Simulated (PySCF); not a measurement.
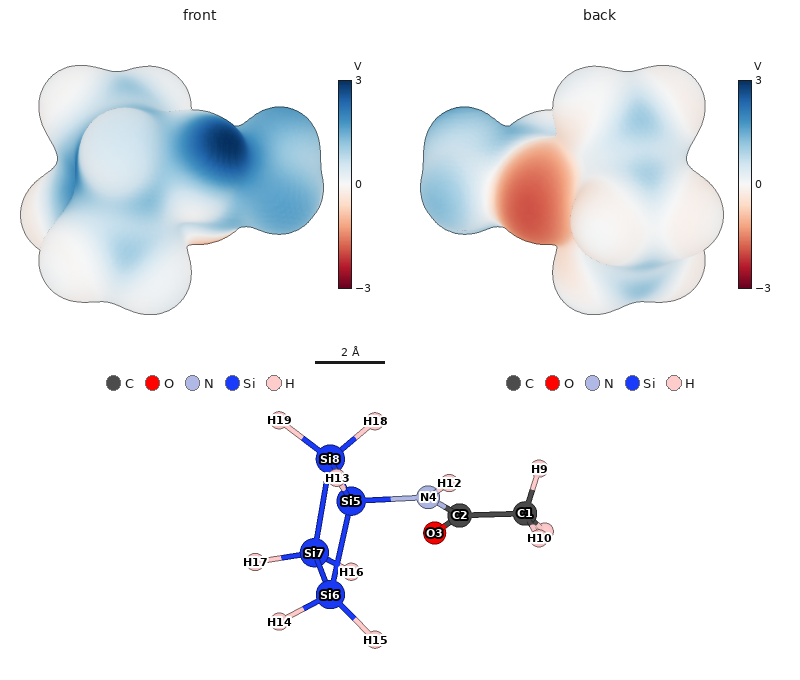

*C₂H₁₁NOSi₄ (SMILES CC(=O)N[SiH]1[SiH2][SiH2][SiH2]1). The electrostatic potential painted on the density surface at 0.004 e/bohr³, seen from the front and from behind; the colour scale runs from red (negative) to blue (positive). The bare structure is drawn below in the same view.*

Geometry: GFN2-xTB.

Computed with PBE0/pcSseg-1, SCF density, gas phase, non-relativistic in PySCF 2.14.0.

| atom | x (Å) | y (Å) | z (Å) |
| --- | --- | --- | --- |
| C | 2.9666 | -0.6232 | -0.2256 |
| C | 1.5203 | -0.2012 | -0.1365 |
| O | 0.6127 | -0.9868 | 0.1205 |
| N | 1.2322 | 1.0813 | -0.3517 |
| Si | -0.5040 | 1.4944 | -0.2260 |
| Si | -1.3048 | 0.5167 | 1.7720 |
| Si | -2.3976 | -1.1339 | 0.4953 |
| Si | -1.6939 | -0.1011 | -1.5007 |
| H | 3.3345 | -0.4550 | -1.2367 |
| H | 3.5698 | -0.0361 | 0.4651 |
| H | 3.0570 | -1.6779 | 0.0191 |
| H | 1.9871 | 1.7132 | -0.5608 |
| H | -0.3187 | 2.9322 | -0.5245 |
| H | -2.1825 | 1.4252 | 2.5391 |
| H | -0.3062 | 0.1354 | 2.7806 |
| H | -2.0226 | -2.5342 | 0.7100 |
| H | -3.8649 | -1.1738 | 0.6755 |
| H | -0.9332 | -0.8685 | -2.4970 |
| H | -2.7616 | 0.5028 | -2.3252 |

Question: Which sites attract a positive test charge, and which a negative one?

Answer: A positive charge is drawn to the negative regions and a negative charge to the positive ones. The most negative region (about −1.8 V, or −42 kcal/mol for a unit charge) lies over O3, the most positive (about +2.9 V, or +67 kcal/mol for a unit charge) over H12. O3 is a likely acceptor of a hydrogen bond.

Question: How polar is the molecule by this calculation?

Answer: Its dipole moment is 4.10 D.

The PBE0/pcSseg-1 NMR shielding run behind this (19 atoms in its input) took 42 s of wall time on one thread of Intel Xeon 6975P-C, with a peak memory of 1.1 GiB. The host was shared with other jobs.
